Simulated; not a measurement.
**Molecular dynamics of AlH5SO (part 1 of 3)**

- system: AlH5SO
- method: RKS PBE0/6-31G*

It belongs to a series of runs on one base structure; here: dynamics from the highest image of the converged band. Figures and captions count atoms from 1; the log counts them from 0 in places.

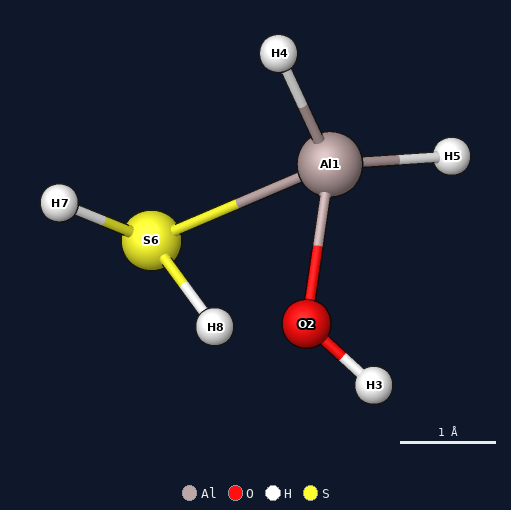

Fig. 1: The starting structure (ball-and-stick view, seen at a tilt; atoms are numbered from 1 in the order of the input). Sticks mark near contacts. Bond lengths as drawn: Al–H 1.59 Å, Al–O 1.83 Å, Al–S 2.46 Å, H–O 0.97 Å and H–S 1.35 to 1.53 Å.

**Input file**
```yaml
crystal:
  periodic: [false, false, false]
  atoms:
    - { symbol: Al, position_ang: [0.066405, 0.254692, 0.168367] }
    - { symbol: O, position_ang: [-0.198634, -0.170848, 1.932924] }
    - { symbol: H, position_ang: [-1.01255, -0.634745, 2.169915] }
    - { symbol: H, position_ang: [1.564645, 0.062787, -0.320055] }
    - { symbol: H, position_ang: [-1.236108, 0.009505, -0.716634] }
    - { symbol: S, position_ang: [-0.121247, 2.494386, 1.163784] }
    - { symbol: H, position_ang: [1.181829, 2.616415, 1.481926] }
    - { symbol: H, position_ang: [-0.312238, 1.239909, 2.010672] }
basis:
  gaussian: { orbitals: "6-31G*" }
hamiltonian:
  xc: pbe0
md:
  timestep: 0.5
  n_steps: 200
  ensemble: nve
  temperature: 100.0
  initial_velocities: maxwell_boltzmann
  seed: 6704
```

Machine: 1 thread of Intel Xeon (Granite Rapids), 32 GiB of memory available, shared host.

Run as:
```bash
dft run input.yaml --threads 1 --pin off --max-ram 2048MiB --backend cpu --events-out ev --progress --plain --runs-dir out
```

**What the program printed**
```
Engine: dft, x86_64-unknown-linux-gnu
Functional definition: PBE0
  parameter a = 0.25
  parameter kappa = 0.804
  parameter beta = 0.06672455060314922
  exchange = (1 - a)*pbe_x(kappa = kappa, mu = beta*pi^2/3) + a*exact_x
  correlation = pbe_c(beta = beta)
654 factors; integrals over basis functions are off by at most 7.3e-4 eV
mean field evaluation 1: about -19547.5381 eV, gradient 4.6e1 eV
mean field evaluation 2: about -19540.7155 eV, gradient 7.6e1 eV
mean field evaluation 4: about -19551.2474 eV, gradient 2.1e0 eV
mean field evaluation 8: about -19551.2731 eV, gradient 4.2e-2 eV
mean field -19551.27306315 eV, -718.4960327421 hartree, gradient 1.5e-5 eV, S^2 0.000000; 0 other end points of the search recorded, 0 dependent functions left out
the calculation of the forces begins
reference -19551.27309625 eV, -718.4960339583 hartree; 21, 21 occupied and 42, 42 virtual orbitals, 654 factors
md step     0: t =     0.00 fs  T =   100.0 K  F+E_penalty+E_count = -19551.27306315 eV  E_kin = 0.077556 eV  conserved = -19551.19550716 eV  (25 SCF iters)
these checks for a lower state are left out or cut short: starts, cluster_reference, orbital_swaps, neighbouring_geometries, increment
654 factors; integrals over basis functions are off by at most 7.2e-4 eV
mean field evaluation 16: about -19551.2570 eV, gradient 6.0e-1 eV
mean field -19551.27053392 eV, -718.4959397942 hartree, gradient 6.6e-6 eV, S^2 0.000000; 0 other end points of the search recorded, 0 dependent functions left out
the calculation of the forces begins
reference -19551.27056700 eV, -718.4959410102 hartree; 21, 21 occupied and 42, 42 virtual orbitals, 654 factors
md step     1: t =     0.50 fs  T =    96.8 K  F+E_penalty+E_count = -19551.27053392 eV  E_kin = 0.075079 eV  conserved = -19551.19545471 eV  (24 SCF iters)
[... from here on the SCF iterations and repeated set-up lines of each step are left out, up to the last step ...]
md step     2: t =     1.00 fs  T =    88.3 K  F+E_penalty+E_count = -19551.26378865 eV  E_kin = 0.068506 eV  conserved = -19551.19528225 eV  (24 SCF iters)
md step     3: t =     1.50 fs  T =    78.0 K  F+E_penalty+E_count = -19551.25554262 eV  E_kin = 0.060468 eV  conserved = -19551.19507474 eV  (23 SCF iters)
md step     4: t =     2.00 fs  T =    69.7 K  F+E_penalty+E_count = -19551.24900231 eV  E_kin = 0.054052 eV  conserved = -19551.19495026 eV  (22 SCF iters)
md step     5: t =     2.50 fs  T =    65.9 K  F+E_penalty+E_count = -19551.24608952 eV  E_kin = 0.051114 eV  conserved = -19551.19497580 eV  (23 SCF iters)
md step     6: t =     3.00 fs  T =    66.2 K  F+E_penalty+E_count = -19551.24644047 eV  E_kin = 0.051324 eV  conserved = -19551.19511614 eV  (23 SCF iters)
md step     7: t =     3.50 fs  T =    67.9 K  F+E_penalty+E_count = -19551.24792358 eV  E_kin = 0.052658 eV  conserved = -19551.19526593 eV  (23 SCF iters)
md step     8: t =     4.00 fs  T =    68.2 K  F+E_penalty+E_count = -19551.24821477 eV  E_kin = 0.052883 eV  conserved = -19551.19533174 eV  (23 SCF iters)
md step     9: t =     4.50 fs  T =    65.7 K  F+E_penalty+E_count = -19551.24623385 eV  E_kin = 0.050947 eV  conserved = -19551.19528711 eV  (23 SCF iters)
md step    10: t =     5.00 fs  T =    61.2 K  F+E_penalty+E_count = -19551.24259619 eV  E_kin = 0.047427 eV  conserved = -19551.19516946 eV  (23 SCF iters)
md step    11: t =     5.50 fs  T =    56.8 K  F+E_penalty+E_count = -19551.23907785 eV  E_kin = 0.044034 eV  conserved = -19551.19504370 eV  (23 SCF iters)
md step    12: t =     6.00 fs  T =    55.0 K  F+E_penalty+E_count = -19551.23761845 eV  E_kin = 0.042651 eV  conserved = -19551.19496764 eV  (23 SCF iters)
md step    13: t =     6.50 fs  T =    57.3 K  F+E_penalty+E_count = -19551.23939956 eV  E_kin = 0.044425 eV  conserved = -19551.19497428 eV  (23 SCF iters)
md step    14: t =     7.00 fs  T =    63.5 K  F+E_penalty+E_count = -19551.24430753 eV  E_kin = 0.049242 eV  conserved = -19551.19506594 eV  (23 SCF iters)
md step    15: t =     7.50 fs  T =    71.8 K  F+E_penalty+E_count = -19551.25089272 eV  E_kin = 0.055678 eV  conserved = -19551.19521432 eV  (24 SCF iters)
md step    16: t =     8.00 fs  T =    79.3 K  F+E_penalty+E_count = -19551.25683032 eV  E_kin = 0.061466 eV  conserved = -19551.19536423 eV  (24 SCF iters)
md step    17: t =     8.50 fs  T =    83.0 K  F+E_penalty+E_count = -19551.25980810 eV  E_kin = 0.064362 eV  conserved = -19551.19544617 eV  (29 SCF iters)
md step    18: t =     9.00 fs  T =    81.5 K  F+E_penalty+E_count = -19551.25861469 eV  E_kin = 0.063210 eV  conserved = -19551.19540443 eV  (29 SCF iters)
md step    19: t =     9.50 fs  T =    75.7 K  F+E_penalty+E_count = -19551.25397242 eV  E_kin = 0.058736 eV  conserved = -19551.19523629 eV  (29 SCF iters)
md step    20: t =    10.00 fs  T =    69.0 K  F+E_penalty+E_count = -19551.24852863 eV  E_kin = 0.053514 eV  conserved = -19551.19501448 eV  (24 SCF iters)
md step    21: t =    10.50 fs  T =    65.6 K  F+E_penalty+E_count = -19551.24571138 eV  E_kin = 0.050854 eV  conserved = -19551.19485708 eV  (23 SCF iters)
md step    22: t =    11.00 fs  T =    68.5 K  F+E_penalty+E_count = -19551.24794083 eV  E_kin = 0.053093 eV  conserved = -19551.19484755 eV  (22 SCF iters)
md step    23: t =    11.50 fs  T =    77.9 K  F+E_penalty+E_count = -19551.25538388 eV  E_kin = 0.060415 eV  conserved = -19551.19496932 eV  (28 SCF iters)
md step    24: t =    12.00 fs  T =    91.6 K  F+E_penalty+E_count = -19551.26619423 eV  E_kin = 0.071072 eV  conserved = -19551.19512208 eV  (28 SCF iters)
md step    25: t =    12.50 fs  T =   106.8 K  F+E_penalty+E_count = -19551.27801442 eV  E_kin = 0.082813 eV  conserved = -19551.19520115 eV  (28 SCF iters)
md step    26: t =    13.00 fs  T =   121.7 K  F+E_penalty+E_count = -19551.28958035 eV  E_kin = 0.094416 eV  conserved = -19551.19516467 eV  (28 SCF iters)
md step    27: t =    13.50 fs  T =   137.1 K  F+E_penalty+E_count = -19551.30140806 eV  E_kin = 0.106364 eV  conserved = -19551.19504415 eV  (28 SCF iters)
md step    28: t =    14.00 fs  T =   155.3 K  F+E_penalty+E_count = -19551.31536651 eV  E_kin = 0.120454 eV  conserved = -19551.19491247 eV  (28 SCF iters)
md step    29: t =    14.50 fs  T =   178.9 K  F+E_penalty+E_count = -19551.33358466 eV  E_kin = 0.138737 eV  conserved = -19551.19484731 eV  (27 SCF iters)
md step    30: t =    15.00 fs  T =   209.3 K  F+E_penalty+E_count = -19551.35725373 eV  E_kin = 0.162345 eV  conserved = -19551.19490906 eV  (28 SCF iters)
md step    31: t =    15.50 fs  T =   245.7 K  F+E_penalty+E_count = -19551.38569689 eV  E_kin = 0.190566 eV  conserved = -19551.19513133 eV  (28 SCF iters)
md step    32: t =    16.00 fs  T =   284.2 K  F+E_penalty+E_count = -19551.41589605 eV  E_kin = 0.220386 eV  conserved = -19551.19551038 eV  (28 SCF iters)
md step    33: t =    16.50 fs  T =   318.0 K  F+E_penalty+E_count = -19551.44263749 eV  E_kin = 0.246648 eV  conserved = -19551.19598982 eV  (28 SCF iters)
md step    34: t =    17.00 fs  T =   339.2 K  F+E_penalty+E_count = -19551.45950791 eV  E_kin = 0.263071 eV  conserved = -19551.19643687 eV  (27 SCF iters)
md step    35: t =    17.50 fs  T =   340.9 K  F+E_penalty+E_count = -19551.46101022 eV  E_kin = 0.264370 eV  conserved = -19551.19664053 eV  (27 SCF iters)
md step    36: t =    18.00 fs  T =   321.5 K  F+E_penalty+E_count = -19551.44570956 eV  E_kin = 0.249331 eV  conserved = -19551.19637876 eV  (28 SCF iters)
md step    37: t =    18.50 fs  T =   288.4 K  F+E_penalty+E_count = -19551.41926902 eV  E_kin = 0.223674 eV  conserved = -19551.19559550 eV  (28 SCF iters)
md step    38: t =    19.00 fs  T =   258.1 K  F+E_penalty+E_count = -19551.39476641 eV  E_kin = 0.200165 eV  conserved = -19551.19460156 eV  (24 SCF iters)
md step    39: t =    19.50 fs  T =   249.7 K  F+E_penalty+E_count = -19551.38767708 eV  E_kin = 0.193658 eV  conserved = -19551.19401892 eV  (26 SCF iters)
md step    40: t =    20.00 fs  T =   273.9 K  F+E_penalty+E_count = -19551.40675324 eV  E_kin = 0.212447 eV  conserved = -19551.19430661 eV  (27 SCF iters)
md step    41: t =    20.50 fs  T =   325.3 K  F+E_penalty+E_count = -19551.44758393 eV  E_kin = 0.252287 eV  conserved = -19551.19529657 eV  (26 SCF iters)
md step    42: t =    21.00 fs  T =   385.2 K  F+E_penalty+E_count = -19551.49510397 eV  E_kin = 0.298761 eV  conserved = -19551.19634345 eV  (26 SCF iters)
md step    43: t =    21.50 fs  T =   433.3 K  F+E_penalty+E_count = -19551.53297025 eV  E_kin = 0.336068 eV  conserved = -19551.19690244 eV  (26 SCF iters)
md step    44: t =    22.00 fs  T =   457.7 K  F+E_penalty+E_count = -19551.55179617 eV  E_kin = 0.354940 eV  conserved = -19551.19685595 eV  (27 SCF iters)
md step    45: t =    22.50 fs  T =   457.7 K  F+E_penalty+E_count = -19551.55134828 eV  E_kin = 0.354944 eV  conserved = -19551.19640409 eV  (27 SCF iters)
md step    46: t =    23.00 fs  T =   441.1 K  F+E_penalty+E_count = -19551.53788907 eV  E_kin = 0.342070 eV  conserved = -19551.19581878 eV  (27 SCF iters)
md step    47: t =    23.50 fs  T =   418.8 K  F+E_penalty+E_count = -19551.52012866 eV  E_kin = 0.324829 eV  conserved = -19551.19529931 eV  (27 SCF iters)
md step    48: t =    24.00 fs  T =   401.1 K  F+E_penalty+E_count = -19551.50606011 eV  E_kin = 0.311115 eV  conserved = -19551.19494494 eV  (26 SCF iters)
md step    49: t =    24.50 fs  T =   395.2 K  F+E_penalty+E_count = -19551.50125736 eV  E_kin = 0.306477 eV  conserved = -19551.19478085 eV  (22 SCF iters)
md step    50: t =    25.00 fs  T =   404.3 K  F+E_penalty+E_count = -19551.50834918 eV  E_kin = 0.313560 eV  conserved = -19551.19478945 eV  (23 SCF iters)
md step    51: t =    25.50 fs  T =   428.4 K  F+E_penalty+E_count = -19551.52721613 eV  E_kin = 0.332279 eV  conserved = -19551.19493695 eV  (27 SCF iters)
md step    52: t =    26.00 fs  T =   464.6 K  F+E_penalty+E_count = -19551.55551459 eV  E_kin = 0.360321 eV  conserved = -19551.19519310 eV  (27 SCF iters)
md step    53: t =    26.50 fs  T =   507.5 K  F+E_penalty+E_count = -19551.58918487 eV  E_kin = 0.393631 eV  conserved = -19551.19555358 eV  (27 SCF iters)
md step    54: t =    27.00 fs  T =   550.0 K  F+E_penalty+E_count = -19551.62261872 eV  E_kin = 0.426572 eV  conserved = -19551.19604665 eV  (27 SCF iters)
md step    55: t =    27.50 fs  T =   582.5 K  F+E_penalty+E_count = -19551.64843987 eV  E_kin = 0.451757 eV  conserved = -19551.19668285 eV  (26 SCF iters)
md step    56: t =    28.00 fs  T =   593.6 K  F+E_penalty+E_count = -19551.65769188 eV  E_kin = 0.460368 eV  conserved = -19551.19732389 eV  (26 SCF iters)
md step    57: t =    28.50 fs  T =   573.5 K  F+E_penalty+E_count = -19551.64232135 eV  E_kin = 0.444768 eV  conserved = -19551.19755370 eV  (24 SCF iters)
md step    58: t =    29.00 fs  T =   521.7 K  F+E_penalty+E_count = -19551.60146445 eV  E_kin = 0.404632 eV  conserved = -19551.19683274 eV  (27 SCF iters)
md step    59: t =    29.50 fs  T =   455.8 K  F+E_penalty+E_count = -19551.54866123 eV  E_kin = 0.353505 eV  conserved = -19551.19515639 eV  (27 SCF iters)
md step    60: t =    30.00 fs  T =   408.6 K  F+E_penalty+E_count = -19551.51053133 eV  E_kin = 0.316908 eV  conserved = -19551.19362307 eV  (27 SCF iters)
md step    61: t =    30.50 fs  T =   408.1 K  F+E_penalty+E_count = -19551.51015857 eV  E_kin = 0.316527 eV  conserved = -19551.19363201 eV  (23 SCF iters)
md step    62: t =    31.00 fs  T =   454.1 K  F+E_penalty+E_count = -19551.54736874 eV  E_kin = 0.352170 eV  conserved = -19551.19519846 eV  (27 SCF iters)
md step    63: t =    31.50 fs  T =   517.8 K  F+E_penalty+E_count = -19551.59854021 eV  E_kin = 0.401610 eV  conserved = -19551.19692986 eV  (27 SCF iters)
md step    64: t =    32.00 fs  T =   565.6 K  F+E_penalty+E_count = -19551.63631092 eV  E_kin = 0.438628 eV  conserved = -19551.19768291 eV  (26 SCF iters)
md step    65: t =    32.50 fs  T =   579.6 K  F+E_penalty+E_count = -19551.64690738 eV  E_kin = 0.449510 eV  conserved = -19551.19739768 eV  (26 SCF iters)
md step    66: t =    33.00 fs  T =   561.9 K  F+E_penalty+E_count = -19551.63240309 eV  E_kin = 0.435808 eV  conserved = -19551.19659525 eV  (27 SCF iters)
md step    67: t =    33.50 fs  T =   526.0 K  F+E_penalty+E_count = -19551.60370064 eV  E_kin = 0.407952 eV  conserved = -19551.19574835 eV  (27 SCF iters)
md step    68: t =    34.00 fs  T =   487.7 K  F+E_penalty+E_count = -19551.57333883 eV  E_kin = 0.378255 eV  conserved = -19551.19508393 eV  (27 SCF iters)
md step    69: t =    34.50 fs  T =   460.3 K  F+E_penalty+E_count = -19551.55161762 eV  E_kin = 0.356963 eV  conserved = -19551.19465462 eV  (27 SCF iters)
md step    70: t =    35.00 fs  T =   452.5 K  F+E_penalty+E_count = -19551.54537333 eV  E_kin = 0.350915 eV  conserved = -19551.19445872 eV  (24 SCF iters)
md step    71: t =    35.50 fs  T =   468.3 K  F+E_penalty+E_count = -19551.55774631 eV  E_kin = 0.363231 eV  conserved = -19551.19451497 eV  (24 SCF iters)
md step    72: t =    36.00 fs  T =   506.6 K  F+E_penalty+E_count = -19551.58779289 eV  E_kin = 0.392908 eV  conserved = -19551.19488469 eV  (28 SCF iters)
md step    73: t =    36.50 fs  T =   559.6 K  F+E_penalty+E_count = -19551.62963043 eV  E_kin = 0.433999 eV  conserved = -19551.19563163 eV  (27 SCF iters)
md step    74: t =    37.00 fs  T =   612.5 K  F+E_penalty+E_count = -19551.67175170 eV  E_kin = 0.475035 eV  conserved = -19551.19671654 eV  (28 SCF iters)
md step    75: t =    37.50 fs  T =   645.1 K  F+E_penalty+E_count = -19551.69812143 eV  E_kin = 0.500281 eV  conserved = -19551.19784044 eV  (28 SCF iters)
md step    76: t =    38.00 fs  T =   638.2 K  F+E_penalty+E_count = -19551.69327283 eV  E_kin = 0.494926 eV  conserved = -19551.19834653 eV  (25 SCF iters)
md step    77: t =    38.50 fs  T =   586.5 K  F+E_penalty+E_count = -19551.65234125 eV  E_kin = 0.454860 eV  conserved = -19551.19748144 eV  (28 SCF iters)
md step    78: t =    39.00 fs  T =   510.7 K  F+E_penalty+E_count = -19551.59134191 eV  E_kin = 0.396068 eV  conserved = -19551.19527419 eV  (28 SCF iters)
md step    79: t =    39.50 fs  T =   453.4 K  F+E_penalty+E_count = -19551.54494041 eV  E_kin = 0.351676 eV  conserved = -19551.19326474 eV  (28 SCF iters)
md step    80: t =    40.00 fs  T =   451.2 K  F+E_penalty+E_count = -19551.54324353 eV  E_kin = 0.349923 eV  conserved = -19551.19332078 eV  (22 SCF iters)
md step    81: t =    40.50 fs  T =   503.1 K  F+E_penalty+E_count = -19551.58551116 eV  E_kin = 0.390184 eV  conserved = -19551.19532674 eV  (28 SCF iters)
md step    82: t =    41.00 fs  T =   572.9 K  F+E_penalty+E_count = -19551.64165746 eV  E_kin = 0.444280 eV  conserved = -19551.19737757 eV  (28 SCF iters)
md step    83: t =    41.50 fs  T =   620.2 K  F+E_penalty+E_count = -19551.67912226 eV  E_kin = 0.481010 eV  conserved = -19551.19811256 eV  (28 SCF iters)
md step    84: t =    42.00 fs  T =   626.9 K  F+E_penalty+E_count = -19551.68378458 eV  E_kin = 0.486179 eV  conserved = -19551.19760595 eV  (27 SCF iters)
md step    85: t =    42.50 fs  T =   598.5 K  F+E_penalty+E_count = -19551.66071153 eV  E_kin = 0.464155 eV  conserved = -19551.19655701 eV  (28 SCF iters)
md step    86: t =    43.00 fs  T =   553.1 K  F+E_penalty+E_count = -19551.62452363 eV  E_kin = 0.429000 eV  conserved = -19551.19552372 eV  (28 SCF iters)
md step    87: t =    43.50 fs  T =   510.5 K  F+E_penalty+E_count = -19551.59071523 eV  E_kin = 0.395957 eV  conserved = -19551.19475816 eV  (28 SCF iters)
md step    88: t =    44.00 fs  T =   486.0 K  F+E_penalty+E_count = -19551.57122343 eV  E_kin = 0.376898 eV  conserved = -19551.19432541 eV  (23 SCF iters)
```

The PBE0/6-31G* dynamics run behind this (8 atoms in its input) needed 4.4 min on one thread of Intel Xeon 6975P-C (Granite Rapids). The machine was shared, and the program was a development build.
